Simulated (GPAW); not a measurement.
# 1T-PbI2 monolayer in an electric field, part 2 of 2

How does 1T-PbI2 monolayer screen a perpendicular field?

GPAW 26.7.0; GPAW, PAW setups; layer in a repeated cell with vacuum, relaxation of atoms and in-plane cell (the session's first sound run).

So far. Step 5 (Field on): The dipole is now -0.0581 e Å, against -1.9e-4 in the run without a field. Step 8 (In a field): The dipole is now 0.0581 e Å, against -1.9e-4 in the run without a field.

### 9. In a field

Level of this step: GPAW, PAW setups; slab in vacuum (GPAW).

Input file run.py:

```python
import json
import numpy as np
from ase import Atoms
from gpaw import GPAW, PW
from gpaw.external import ConstantElectricField

slab = Atoms(
    ['I', 'Pb', 'I'],
    positions=[
        [2.33320, 1.34708, 7.00000],
        [0.00000, -0.00000, 8.85939],
        [-0.00000, 2.69414, 10.71878]],
    cell=[[4.66639, -0.0, 0.0], [-2.3332, 4.04122, 0.0], [0.0, 0.0, 17.7188]],
    pbc=[True, True, False])

slab.calc = GPAW(mode=PW(400), xc='PBE', kpts={'size': (9, 9, 1), 'gamma': True},
                 occupations={'name': 'fermi-dirac', 'width': 0.05}, nbands='200%',
                 convergence={'density': 1e-05}, maxiter=200,
                 poissonsolver={'dipolelayer': 'xy'},
                 external=ConstantElectricField(0.2, [0, 0, 1]),
                 symmetry={'tolerance': 1e-3}, txt='slab.txt')
result = {}
energy = slab.get_potential_energy()
fermi = slab.calc.get_fermi_level()
v = slab.calc.get_electrostatic_potential().mean((0, 1)) - fermi
n = slab.calc.get_pseudo_density().mean((0, 1))
L = slab.cell[2, 2]
z = np.arange(len(v)) * L / len(v)
low, high = slab.positions[:, 2].min(), slab.positions[:, 2].max()
below, above = np.interp([low - 4.8, high + 4.8], z, v)
slopes = [np.interp(x, z, np.gradient(v, z)) for x in (low - 4.8, high + 4.8)]
eps = np.array([[slab.calc.get_eigenvalues(k, s) for k in range(len(slab.calc.get_ibz_k_points()))]
                for s in range(slab.calc.get_number_of_spins())]) - fermi
top, bottom = eps[eps < 0].max(), eps[eps > 0].min()
dipole = slab.get_dipole_moment()[2]
print(f'energy {energy:.4f} eV, Fermi level {fermi:.4f} eV, dipole {dipole:.5f} e A')
print(f'potential 4.8 A off the faces, from the Fermi level: lower {below:.4f} eV, upper {above:.4f} eV')
print(f'slope of the potential there: lower {slopes[0]:.5f}, upper {slopes[1]:.5f} eV/A')
print(f'nearest levels on the mesh: {top:.4f} and {bottom:.4f} eV')
print('magnetic moment', round(slab.get_magnetic_moment(), 3))
result.update(energy=energy, fermi=fermi, dipole=dipole, below=below, above=above, slopes=slopes, edges=[top, bottom],
              z=z.tolist(), v=v.tolist(), n=n.tolist(), positions=slab.positions.tolist(),
              forces=slab.get_forces(apply_constraint=False).tolist(), moments=slab.get_magnetic_moments().tolist())
json.dump(result, open('result.json', 'w'))
```

On the command line:

```
$ OMP_NUM_THREADS=1 OPENBLAS_NUM_THREADS=1 python run.py
```

The log of the run:

```text
energy -8.7327 eV, Fermi level -1.6852 eV, dipole 0.11612 e A
potential 4.8 A off the faces, from the Fermi level: lower 5.5600 eV, upper 4.4455 eV
slope of the potential there: lower -0.00018, upper 0.00008 eV/A
nearest levels on the mesh: -1.4553 and 1.0429 eV
magnetic moment 0.0
```

It took 2.2 min on 1 thread of Arm Neoverse V1, shared host; peak memory 0.37 GiB.

Table of electrostatic potential energy of an electron (without an applied field's), less the Fermi level, planar mean by z:

```tsv
z (Å)	electrostatic potential energy of an electron (without an applied field's), less the Fermi level, planar mean (eV)
0	5.00
1	5.56
2	5.56
3	5.56
4	5.55
5	5.43
6	3.28
7	-10.3
8	-1.32
9	-10.3
10	-2.30
11	-7.90
12	3.51
13	4.40
14	4.44
15	4.45
16	4.45
17	4.45
```

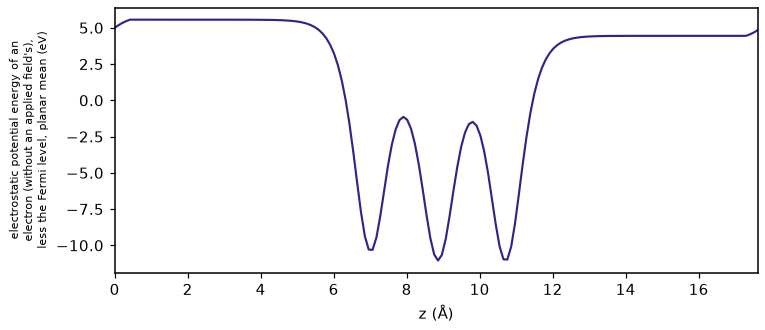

Electrostatic potential energy of an electron (without an applied field's), less the Fermi level, planar mean against z.

The dipole is now 0.116 e Å, against -1.9e-4 in the run without a field.

### 10. In a field

run.py, as its differences from that of step 9:

```diff
@@ -19,3 +19,3 @@
                  poissonsolver={'dipolelayer': 'xy'},
-                 external=ConstantElectricField(0.2, [0, 0, 1]),
+                 external=ConstantElectricField(0.3, [0, 0, 1]),
                  symmetry={'tolerance': 1e-3}, txt='slab.txt')
```

The log of the run:

```text
energy -8.7472 eV, Fermi level -1.6503 eV, dipole 0.17422 e A
potential 4.8 A off the faces, from the Fermi level: lower 5.8052 eV, upper 4.1331 eV
slope of the potential there: lower -0.00021, upper 0.00007 eV/A
nearest levels on the mesh: -1.4907 and 1.0055 eV
magnetic moment 0.0
```

The job ended after 2.2 min (1 thread; peak memory 0.37 GiB).

The dipole is now 0.174 e Å, against -1.9e-4 in the run without a field.

### 11. The series

The members are put on one axis.

This step: induced dipole against applied field (GPAW 26.7.0).

Table of dipole along the normal by field:

```tsv
field (V/Å)	dipole along the normal (e·Å)
-0.200	-0.116
-0.100	-0.0581
-0.050	-0.0290
0.000	-1.9e-4
0.050	0.0290
0.100	0.0581
0.200	0.116
0.300	0.174
```

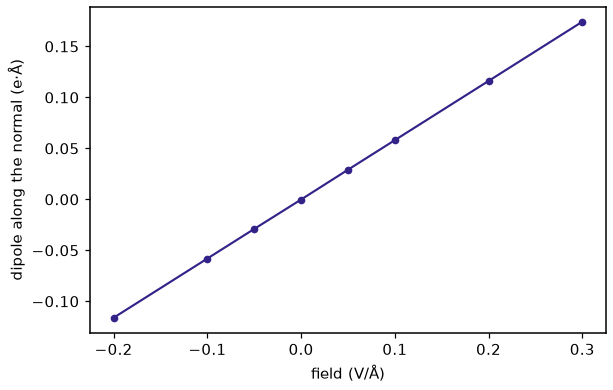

Dipole along the normal against field.

### 12. A changed run

One more run, with changed settings.

This step: GPAW, PAW setups; slab in vacuum (GPAW 26.7.0).

run.py, as its differences from that of step 10:

```diff
@@ -4,3 +4,2 @@
 from gpaw import GPAW, PW
-from gpaw.external import ConstantElectricField
 
@@ -15,7 +14,6 @@
 
-slab.calc = GPAW(mode=PW(400), xc='PBE', kpts={'size': (9, 9, 1), 'gamma': True},
+slab.calc = GPAW(mode=PW(400), xc='PBE', kpts={'size': (1, 1, 1), 'gamma': True},
                  occupations={'name': 'fermi-dirac', 'width': 0.05}, nbands='200%',
-                 convergence={'density': 1e-05}, maxiter=200,
+                 convergence={'density': 1e-05}, maxiter=100,
                  poissonsolver={'dipolelayer': 'xy'},
-                 external=ConstantElectricField(0.3, [0, 0, 1]),
                  symmetry={'tolerance': 1e-3}, txt='slab.txt')
```

The log of the run:

```text
energy -2.7394 eV, Fermi level -2.1010 eV, dipole -0.00019 e A
potential 4.8 A off the faces, from the Fermi level: lower 5.6264 eV, upper 5.6291 eV
slope of the potential there: lower -0.00031, upper 0.00031 eV/A
nearest levels on the mesh: -1.2491 and 1.2378 eV
magnetic moment 0.0
```

The job ended after 4.7 s (1 thread; peak memory 0.19 GiB).

The run finished. A setting was moved off its sound value on purpose, so it serves as a test and not as the result.

The fault put into the input: one k-point (kpts = [1, 1]).

Side by side:

```tsv
quantity	this run	sound run	difference
upper work function (eV)	5.6291	4.9219	0.707
lower work function (eV)	5.6264	4.9192	0.707
upper ionisation energy (eV)	6.8782	6.4578	0.420
```

The two runs differ clearly in the lower work function: 5.63 eV against 4.92 eV.

### 13. Summary of results

```json
{
 "work function, both faces (Fermi level placed in the gap by the smearing)": "4.92 eV",
 "ionisation energy from the upper face (highest filled level on the mesh)": "6.46 eV",
 "electron affinity from the upper face (lowest empty Kohn-Sham level on the mesh)": "3.96 eV",
 "dipole along the normal": "-1.9e-4 e Å",
 "induced dipole per field": "0.581 e Å per V/Å",
 "out-of-plane polarisability per area, α/(ε0 A)": "5.57 Å"
}
```

**Reading.** The field induces 0.581 e Å per V/Å, a polarisable thickness α/(ε0 A) of 5.57 Å beside 3.72 Å between the outermost nuclei. A perfect conductor would give the distance between its two image planes; a dielectric of thickness t gives t(1 - 1/ε). The levels nearest the Fermi level on the mesh lie 2.50 eV apart, so the slab is gapped there: the smearing puts the Fermi level inside the gap, and from either face the ionisation energy is the work function plus 1.5 eV. Both are Kohn-Sham levels on the mesh, and semilocal gaps are too small, so the affinity tends to come out too large and the ionisation energy too small. The induced dipole is linear in the field over this range. With elements this heavy, spin-orbit coupling can move band edges by tenths of an eV. The layer's cell and atoms come from the relaxation; spin-orbit coupling and temperature are left out.

[Logs are printed without paths, hosts, clocks, repeated set-up lines and the standing remarks that a program may print on its own settings, such as how far it seeks lower states.]

[Hosts, paths, dates, database ids (printed as entryN), source tags and the programs' standing remarks are cut or masked in the printed files.]
